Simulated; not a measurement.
# ZrSeS (1T monolayer (Janus)): the gap up the ladder of methods

Wanted: a ladder of band gaps for ZrSeS (1T monolayer (Janus)), from density functionals to G0W0.

Method: density functionals, hybrids and G0W0, plane waves, PAW.

### Step 1. Starting point

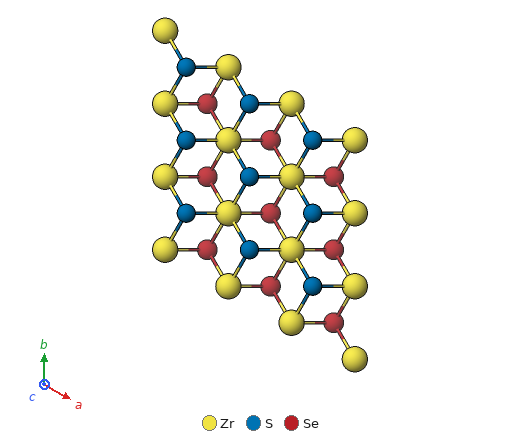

Start, viewed from above; zirconium yellow, sulfur blue, selenium red. 3×3×1 cells are drawn. Some periodic images of atoms are drawn too.

The cell holds 3 atoms: 1 Zr, 1 S and 1 Se. Its edges and angles: a = 3.748 Å, b = 3.748 Å, c = 29.200 Å, α = 90.0°, β = 90.0°, γ = 120.0°. Vacuum lies along c.

The structure was relaxed with PBE. The runs that relaxed it are not among those shown. The Coulomb interaction is cut off across the vacuum.

The logs state that the PAW files were generated under PBE.

### Step 2. PBE on the 6×6×1 mesh

Levels along a band path and on the mesh show where this functional puts the band edges.

This step: DFT, PBE, plane waves, PAW; PAW set soft_1.

The input, input.yaml:

```yaml
crystal:
  lattice:
    - [3.7477856942, 0.0, 0.0]
    - [-1.8738928471, 3.2456776191, 0.0]
    - [0.0, 0.0, 29.2]
  atoms:
    - { symbol: Zr, position: [0.0, 0.0, 0.504270718] }
    - { symbol: S, position: [0.3333333333, 0.6666666667, 0.551681759] }
    - { symbol: Se, position: [0.6666666667, 0.3333333333, 0.448318241] }
  periodic: [true, true, false]
kpoints:
  mp_grid: { grid: [6, 6, 1] }
  band_path:
    path:
      - [0, 0, 0]
      - [0.5, 0, 0]
      - [0.3333333333333, 0.3333333333333, 0]
      - [0, 0, 0]
    npoints: 10
hamiltonian:
  xc: pbe
  pseudopotentials: { kind: paw, paw: { folder: soft_1 } }
scf:
  occupations: { method: fermi_dirac, width: 0.02 }
  n_extra_bands: 5
output:
  eigenvalues: true
  write_density: true
  write_potential: true
  elf: true
  volumetric_format: npy
```

The run is started by

```console
> dft run input.yaml --threads 4 --pin off --max-ram 17510MiB --backend cpu --events-out ev --progress --plain --runs-dir out
```

Numbers of over 12 decimals in the logs are rounded to 6 here.

Output:

```text
scf.n_extra_bands = 5 over 17 filled bands (N_el = 34.0): the run solves 22 bands
Engine: dft, aarch64-unknown-linux-gnu
Pseudopotentials: kind: paw
Pseudopotential: Zr, paw, valence charge 12, recommended cutoff 420 eV (normal), soft_1/Zr.paw
Pseudopotential: S, paw, valence charge 6, recommended cutoff 420 eV (normal), soft_1/S.paw
Pseudopotential: Se, paw, valence charge 16, recommended cutoff 420 eV (normal), soft_1/Se.paw
Functional definition: PBE
  parameter kappa = 0.804
  parameter beta = 0.066725
  exchange = pbe_x(kappa = kappa, mu = beta*pi^2/3)
  correlation = pbe_c(beta = beta)
Crystal: 3 atoms, lattice volume = 355.192 Å³
Basis set: ecut = 420 eV, 6973 PW (Γ)
Bands: 22, of which v1, the nominal top of the filled ones, is band 17 counted from 1 (16 counted from 0)
Symmetry: 6 space group operations
Space group: P3m1 (ITA 156), of the structure as read, at distance tolerance 7.1e-5 Å
k-points: 7 of 36 (time reversal used)
Non-local potential: Zr, projectors of the file, l = 0: 3, l = 1: 2, l = 2: 2, l = 3: 1
Non-local potential: S, projectors of the file, l = 0: 2, l = 1: 2, l = 2: 1
Non-local potential: Se, projectors of the file, l = 0: 2, l = 1: 2, l = 2: 3, l = 3: 1
PAW form: soft (Blöchl's): semilocal exchange-correlation on the pseudo side does not see the compensation charge
PAW one-centre angular grid: Zr, 590 points (default); XC on 64 Gauss nodes
PAW one-centre angular grid: S, 110 points (default); XC on 64 Gauss nodes
PAW one-centre angular grid: Se, 590 points (default); XC on 64 Gauss nodes
Initial density: superposition of atomic densities (neutral atoms: chi_scale 0, normalization atom)
Initial wavefunctions: pseudopotential atomic-orbital guess
Functional: x = pbe(κ = 0.804, μ = 0.219515), c = pbe(β = 0.066725)
SCF iter   1: F=—  HF=-10560.059880 eV  |F-HF|=—  |Δ(HF+E_count)|=         —  Δρ=2.04e-2  dr2=2.42e0  ethr=3.10e-3  ⟨swp⟩=14.9  Hψ=1254  notcnv=0
preconditioner: auto → none  [insulator: Δε(μ)=1.456 eV  Ē_g=8.638 eV  σ=0.020 eV  W_gap=1.00  n_scr=16 (ndim 8)  ℏωp=7.9 eV  f_vac=0.759  D(μ)=0.00/eV (n_scr^D=0)  ε∞_Penn≈1.8]
SCF iter   2: F=—  HF=-10559.558216 eV  |F-HF|=—  |Δ(HF+E_count)|=   5.02e-1  Δρ=1.19e-2  dr2=1.05e0  ethr=3.10e-3  ⟨swp⟩=4.3  Hψ=399  notcnv=0  defer=7
SCF iter   3: F=—  HF=-10559.439757 eV  |F-HF|=—  |Δ(HF+E_count)|=   1.18e-1  Δρ=6.58e-3  dr2=3.70e-1  ethr=3.08e-3  ⟨swp⟩=3.9  Hψ=309  notcnv=0  defer=7
SCF iter   4: F=—  HF=-10559.383731 eV  |F-HF|=—  |Δ(HF+E_count)|=   5.60e-2  Δρ=3.26e-3  dr2=3.96e-2  ethr=1.09e-3  ⟨swp⟩=2.7  Hψ=272  notcnv=0  defer=7
SCF iter   5: F=—  HF=-10559.395223 eV  |F-HF|=—  |Δ(HF+E_count)|=   1.15e-2  Δρ=1.96e-3  dr2=1.50e-1  ethr=1.16e-4  ⟨swp⟩=4.6  Hψ=321  notcnv=0  defer=7  recentre
SCF iter   6: F=—  HF=-10559.380217 eV  |F-HF|=—  |Δ(HF+E_count)|=   1.50e-2  Δρ=4.26e-4  dr2=1.71e-3  ethr=1.16e-4  ⟨swp⟩=4.4  Hψ=296  notcnv=0  defer=5
SCF iter   7: F=—  HF=-10559.380084 eV  |F-HF|=—  |Δ(HF+E_count)|=   1.33e-4  Δρ=1.73e-4  dr2=5.81e-5  ethr=5.02e-6  ⟨swp⟩=2.9  Hψ=306  notcnv=0  defer=5
SCF iter   8: F=—  HF=-10559.380081 eV  |F-HF|=—  |Δ(HF+E_count)|=   3.08e-6  Δρ=4.07e-5  dr2=8.98e-6  ethr=1.71e-7  ⟨swp⟩=3.1  Hψ=329  notcnv=0  defer=5
SCF iter   9: F=—  HF=-10559.380080 eV  |F-HF|=—  |Δ(HF+E_count)|=   7.37e-7  Δρ=1.72e-5  dr2=7.29e-7  ethr=2.64e-8  ⟨swp⟩=2.7  Hψ=297  notcnv=0  defer=5
SCF iter  10: F=—  HF=-10559.380080 eV  |F-HF|=—  |Δ(HF+E_count)|=   1.62e-7  Δρ=4.92e-6  dr2=1.23e-7  ethr=2.15e-9  ⟨swp⟩=2.9  Hψ=258  notcnv=0  defer=5
SCF iter  11: F=-10559.380080 eV  HF=-10559.380080 eV  |F-HF|=2.85e-9  |Δ(HF+E_count)|=   1.70e-8  Δρ=9.75e-7  dr2=4.17e-9  ethr=2.94e-10  ⟨swp⟩=12.1  Hψ=558  notcnv=0
SCF 1 converged in 11 iterations: F = -10559.380080 eV  dr2 = 4.17e-9
[...]
NSCF: frozen V_eff on 31 k-points
WARN: The output density's exchange-correlation potential varies sharply where the density is thin. Do not read a vacuum level from v_tot or v_xc, or from such a field of the output density. On a cell that repeats whose density bears no net charge and no dipole along the vacuum's axis use v_es (v_loc + v_h of the components); under efield.dipole_correction with no amplitude use v_es + v_field, which holds any externa [...]
SCF converged after 11 iterations
Free energy (F): -10559.380080 eV
Harris-Foulkes:  -10559.380080 eV  (|F-HF|=2.85e-9)
Internal energy: -10559.380080 eV  (E = F + TS)
E sigma→0 (E₀):  -10559.380080 eV
Fermi energy:    -5.507217 eV
--- Per-component energies (eV) ---
  E_band       = -1004.111914
  E_kinetic    = 531.020760
  E_local      = -53956.686375  (includes V_loc(G=0)·N_el)
  E_nonlocal   = -247.393803
  E_hartree    = 26658.243344
  E_xc         = -329.138315
  E_vxc        = -356.273068  (∫ρ·V_xc dr)
  E_paw        = -5701.804243  (= ΣΔE_a)
  E_vpaw       = -291.262016  (= ΣTr[D̂ρ^β])
  E_aug_tail   = -0.000397  (compensation charges beyond the density's cutoff)
  E_ewald      = 22486.378948
  E_smearing   = -0.000000  (= −TS)
  E_closure    = 0.000000  (closes the sum)
  Σ components = -10559.380080   (vs F -10559.380080, Δ=0.00e0)
--- Band table (eV; the first three rows and the last of 7) ---
  k-point 0: bands = [... 13 lower, -8.7207, -6.9662, -5.8785, -5.8785, -4.6225, -4.6225, -3.8056, -1.1455, ... 1 higher]
  k-point 1: bands = [... 13 lower, -8.6011, -7.3964, -6.5519, -6.4863, -4.6144, -3.8893, -3.4082, -1.9624, ... 1 higher]
  k-point 2: bands = [... 13 lower, -8.5029, -8.4834, -6.9307, -6.8858, -4.9730, -3.2602, -2.9948, -1.3138, ... 1 higher]
  k-point 6: bands = [... 13 lower, -9.1498, -8.0212, -7.8175, -7.7504, -3.9255, -3.3941, -3.1123, -1.3284, ... 1 higher]
```

It took 5.2 s on 4 threads of Arm Neoverse V1, shared host; peak memory 0.58 GiB.

This step gave:

| Quantity | Value |
| --- | --- |
| filled bands | 17 |
| gap | 0.7507 eV |
| valence top at | Γ |
| conduction bottom at | M |
| least direct gap | 1.256 eV |
| cell height | 29.20 Å |
| thickness between outer atoms | 3.018 Å |
| ionisation potential (top face) | 5.852 eV |
| electron affinity (top face) | 5.101 eV |

Over mesh and path the gap is 0.751 eV, from k = Γ to k = (0.500, 0.000, 0.000). The least direct gap found is 1.256 eV, at k = Γ. The program's warnings for this run: xc potential rough in thin density.

### Step 3. PBE+SOC on the 9×9×1 mesh

This run has two-component orbitals with spin-orbit coupling.

This step: DFT, PBE with spin-orbit coupling, plane waves, PAW; PAW set soft_1.

Changes to input.yaml since step 2:

```diff
@@ -11,3 +11,3 @@
 kpoints:
-  mp_grid: { grid: [6, 6, 1] }
+  mp_grid: { grid: [9, 9, 1] }
   band_path:
@@ -21,6 +21,9 @@
   xc: pbe
-  pseudopotentials: { kind: paw, paw: { folder: soft_1 } }
+  pseudopotentials: { kind: paw_fr, paw: { folder: soft_1 } }
 scf:
   occupations: { method: fermi_dirac, width: 0.02 }
-  n_extra_bands: 5
+  n_extra_bands: 10
+magnetization:
+  noncollinear: true
+  spin_orbit: true
 output:
```

Output:

```text
[...]
non-collinear run that drives no moment, with spin-orbit: no starting moment large enough to seed its density (crystal.atoms[].spin), no starting occupations that ask for one, no magnetisation constraint and no magnetic field, so the semilocal B_xc is pinned to zero
Crystal: 3 atoms, lattice volume = 355.192 Å³
Basis set: ecut = 420 eV, 6973 PW (Γ)
Bands: 44, of which v1, the nominal top of the filled ones, is band 34 counted from 1 (33 counted from 0)
Symmetry: 6 space group operations + 6 with time reversal
[...]
k-points: 12 of 81 (time reversal used)
Projection manifold: j_resolved (fully-relativistic pseudo-atomic orbitals)
[...]
Magnetization: |M| = 0.0000 μB,  M = (+0.0000, +0.0000, +0.0000) μB
Absolute magnetization: 0.0000 μB (∫|m|)
  site 0: m = (+0.0000, +0.0000, +0.0000) μB, |m| = 0.0000 μB  (R = 1.06 Å)
  site 1: m = (+0.0000, +0.0000, +0.0000) μB, |m| = 0.0000 μB  (R = 1.06 Å)
  site 2: m = (+0.0000, +0.0000, +0.0000) μB, |m| = 0.0000 μB  (R = 1.12 Å)
Free energy (F): -10560.419390 eV
[...]
Internal energy: -10560.419390 eV  (E = F + TS)
E sigma→0 (E₀):  -10560.419390 eV
Fermi energy:    -5.453359 eV
[...]
--- Band table (eV; the first three rows and the last of 12) ---
  k-point 0: bands = [... 30 lower, -5.9839, -5.9839, -5.7696, -5.7696, -4.6168, -4.6168, -4.6116, -4.6116, ... 6 higher]
  k-point 1: bands = [... 30 lower, -6.7214, -6.5040, -6.2233, -6.2005, -4.5401, -4.5345, -4.1970, -4.1964, ... 6 higher]
  k-point 2: bands = [... 30 lower, -6.7727, -6.7038, -6.5240, -6.4865, -4.7330, -4.7218, -3.6134, -3.6085, ... 6 higher]
  k-point 11: bands = [... 30 lower, -7.8917, -7.8062, -7.7400, -7.7002, -3.9200, -3.9130, -3.4234, -3.3491, ... 6 higher]
  ° read free of the cell's end (the report's vacuum.weakly_bound_levels)
[key lines of the parts left out:]
SCF converged after 11 iterations
```

It took 42 s on 4 threads; peak memory 1.6 GiB.

Numbers from this step:

| Property | Result |
| --- | --- |
| filled bands | 34 |
| gap | 0.6490 eV |
| valence top at | Γ |
| conduction bottom at | M |
| least direct gap | 1.153 eV |
| cell height | 29.20 Å |
| thickness between outer atoms | 3.018 Å |
| ionisation potential (top face) | 5.748 eV |
| electron affinity (top face) | 5.099 eV |

Over mesh and path the gap is 0.649 eV, from k = Γ to k = (0.500, 0.000, 0.000). The least direct gap found is 1.153 eV, at k = Γ. PBE+SOC against PBE: 0.649 − 0.751 = −0.102 eV. The runs also differ in mesh (6×6×1 and 9×9×1), so how much of this comes from spin-orbit coupling alone is not known. The program's warnings for this run: xc potential rough in thin density.

### Step 4. r2SCAN on the 9×9×1 mesh

r2SCAN is a meta-GGA: it depends on the kinetic-energy density as well as on the density and its gradient.

This step: DFT, r2SCAN, plane waves, PAW; PAW set soft_1.

input.yaml, the sections that differ from step 3:

```yaml
kpoints:
  mp_grid: { grid: [9, 9, 1] }
  band_path:
    path: [[0.0, 0.0, 0.0], [0.5, 0.0, 0.0], [0.3333333333, 0.3333333333, 0.0]]
    npoints: 1
hamiltonian:
  xc: r2scan
  pseudopotentials: { kind: paw, paw: { folder: soft_1 } }
scf:
  occupations: { method: fixed }
  n_extra_bands: 5
# crystal, output: as in step 3
# magnetization: removed
```

Output:

```text
[...]
Crystal: 3 atoms, lattice volume = 355.192 Å³
Basis set: ecut = 500 eV, 8987 PW (Γ), exchange–correlation on 120×120×864 points (64 copies of the dense FFT grid, shifted against one another)
Bands: 22, of which v1, the nominal top of the filled ones, is band 17 counted from 1 (16 counted from 0)
Symmetry: 6 space group operations
[...]
k-points: 12 of 81 (time reversal used)
[...]
--- Band table (eV; the first three rows and the last of 12) ---
  k-point 0: bands = [... 13 lower, -9.1657, -7.3015, -6.2104, -6.2104, -4.6360, -4.6360, -3.7431, -1.1479, ... 1 higher]
  k-point 1: bands = [... 13 lower, -9.1073, -7.1724, -6.8992, -6.5480, -4.5545, -4.2270, -3.5475, -1.6737, ... 1 higher]
  k-point 2: bands = [... 13 lower, -8.9935, -8.3358, -7.0102, -6.8786, -4.7294, -3.6119, -3.2140, -1.8943, ... 1 higher]
  k-point 11: bands = [... 13 lower, -9.5135, -8.4195, -8.1896, -8.1134, -3.8898, -3.3731, -3.0710, -1.3245, ... 1 higher]
[key lines of the parts left out:]
SCF converged after 11 iterations
Free energy (F): -10584.009967 eV
Fermi energy:    -6.210432 eV
```

Run time: 11 s. Hardware: 4 threads; peak memory 1.2 GiB; 42 s of CPU time.

Numbers from this step:

```yaml
gap: 1.070 eV
valence_top_at: Γ
conduction_bottom_at: M
least_direct_gap: 1.574 eV
ionisation_potential_top_face: 6.153 eV
electron_affinity_top_face: 5.083 eV
```

Over mesh and listed points the gap is 1.070 eV, from k = Γ to k = (0.500, 0.000, 0.000). The least direct gap found is 1.574 eV, at k = Γ. On the 9×9×1 mesh alone the same run gives 1.091 eV, so that mesh misses an edge of r2SCAN: 1.091 − 1.070 = +0.021 eV. r2SCAN against PBE: 1.070 − 0.751 = +0.319 eV. The runs also differ in mesh (6×6×1 and 9×9×1) and plane-wave cutoff (420 eV and 500 eV), so how much of this comes from the functional alone is not known. The program's warnings for this run: xc potential rough in thin density.

### Step 5. HSE06 on the 6×6×1 mesh

HSE06 mixes in a quarter of exact exchange at short range.

This step: DFT, HSE06, plane waves, PAW; PAW set soft_1.

Changes to input.yaml since step 4:

```diff
@@ -11,3 +11,3 @@
 kpoints:
-  mp_grid: { grid: [9, 9, 1] }
+  mp_grid: { grid: [6, 6, 1] }
   band_path:
@@ -16,3 +16,3 @@
 hamiltonian:
-  xc: r2scan
+  xc: hse06
   pseudopotentials: { kind: paw, paw: { folder: soft_1 } }
@@ -21,2 +21,3 @@
   n_extra_bands: 5
+  convergence: { dr2_threshold: 1.0e-10 }
 output:
```

Output:

```text
[...]
davidson cushion auto → on  (no smearing: the cushion is to keep the highest requested band from converging to the state above it; pin scf.eigensolver.cushion to override)
Crystal: 3 atoms, lattice volume = 355.192 Å³
Basis set: ecut = 420 eV, 6973 PW (Γ)
Bands: 22, of which v1, the nominal top of the filled ones, is band 17 counted from 1 (16 counted from 0)
Symmetry: 6 space group operations
[...]
k-points: 7 of 36 (time reversal used)
[...]
k-point 0: bands = [... 13 lower, -9.6470, -7.6317, -6.4461, -6.4461, -4.3845, -4.3845, -3.4655, -0.8126, ... 1 higher]
  k-point 1: bands = [... 13 lower, -9.5240, -8.0764, -7.1944, -7.0682, -4.3987, -3.6041, -3.0532, -1.6888, ... 1 higher]
  k-point 2: bands = [... 13 lower, -9.4221, -9.3275, -7.6269, -7.5614, -4.7993, -2.8611, -2.5801, -0.9742, ... 1 higher]
  k-point 6: bands = [... 13 lower, -10.0703, -8.8597, -8.6020, -8.5822, -3.5899, -3.0406, -2.7071, -1.0044, ... 1 higher]
  the weakly bound empty levels are not read free of the cell's end (exact_exchange)
[key lines of the parts left out:]
Free energy (F): -10564.008618 eV
Fermi energy:    -6.446071 eV
```

It took 87 s on 4 threads; peak memory 5 GiB.

This step gave:

```
gap                             : 1.468 eV
valence top at                  : Γ
conduction bottom at            : M
least direct gap                : 2.062 eV
ionisation potential (top face) : 6.392 eV
electron affinity (top face)    : 4.924 eV
exact-exchange fraction         : 0.25
```

Over mesh and listed points the gap is 1.468 eV, from k = Γ to k = (0.500, 0.000, 0.000). The least direct gap found is 2.062 eV, at k = Γ. HSE06 against PBE: 1.468 − 0.751 = +0.717 eV, with the same mesh, files and cutoff, and both edges at the same k points. The program's warnings for this run: xc potential rough in thin density.

### Step 6. PBE0 on the 6×6×1 mesh

PBE0 mixes in a quarter of exact exchange at all distances.

This step: DFT, PBE0, plane waves, PAW; PAW set soft_1.

Changes to input.yaml since step 5:

```diff
@@ -16,3 +16,3 @@
 hamiltonian:
-  xc: hse06
+  xc: pbe0
   pseudopotentials: { kind: paw, paw: { folder: soft_1 } }
@@ -21,8 +21,3 @@
   n_extra_bands: 5
-  convergence: { dr2_threshold: 1.0e-10 }
 output:
   eigenvalues: true
-  write_density: true
-  write_potential: true
-  elf: true
-  volumetric_format: npy
```

Output:

```text
[...]
Crystal: 3 atoms, lattice volume = 355.192 Å³
Basis set: ecut = 420 eV, 6973 PW (Γ)
Bands: 22, of which v1, the nominal top of the filled ones, is band 17 counted from 1 (16 counted from 0)
Symmetry: 6 space group operations
[...]
k-points: 7 of 36 (time reversal used)
[...]
k-point 0: bands = [... 13 lower, -10.0544, -8.0081, -6.7728, -6.7728, -4.0523, -4.0523, -3.1089, -0.5252, ... 1 higher]
  k-point 1: bands = [... 13 lower, -9.9279, -8.4495, -7.5589, -7.4134, -4.0592, -3.2485, -2.6876, -1.3434, ... 1 higher]
  k-point 2: bands = [... 13 lower, -9.8253, -9.7315, -7.9985, -7.9216, -4.4619, -2.4940, -2.2111, -0.6170, ... 1 higher]
  k-point 6: bands = [... 13 lower, -10.4850, -9.2541, -8.9916, -8.9745, -3.2330, -2.6709, -2.3339, -0.6408, ... 1 higher]
  the weakly bound empty levels are not read free of the cell's end (exact_exchange)
[key lines of the parts left out:]
Free energy (F): -10563.848765 eV
Fermi energy:    -6.772795 eV
```

Wall time 87 s (4 threads); peak memory 5.1 GiB; 5.3 min of CPU time.

This step gave:

```yaml
gap: 2.130 eV
valence_top_at: Γ
conduction_bottom_at: M
least_direct_gap: 2.720 eV
ionisation_potential_top_face: 6.718 eV
electron_affinity_top_face: 4.588 eV
exact_exchange_fraction: 0.25
```

Over mesh and listed points the gap is 2.130 eV, from k = Γ to k = (0.500, 0.000, 0.000). The least direct gap found is 2.720 eV, at k = Γ. PBE0 against HSE06: 2.130 − 1.468 = +0.662 eV, with the same mesh, files and cutoff, and both edges at the same k points.

[end of part 1 of 2]

[Paths, hosts, dates, memory and timing lines, banners, echoed tables and standing remarks are left out of the program output.]

[Logs are printed without paths, hosts, clocks, repeated set-up lines and the standing remarks that a program may print on its own settings, such as how far it seeks lower states.]

[Runs of the session that timed out or met a known fault of the program may be left out.]

[Cells called generated may have been cut or substituted from an entry of the Crystallography Open Database or the Materials Project.]

[Hosts, paths, dates, database ids (printed as entryN), source tags and the programs' standing remarks are cut or masked in the printed files.]
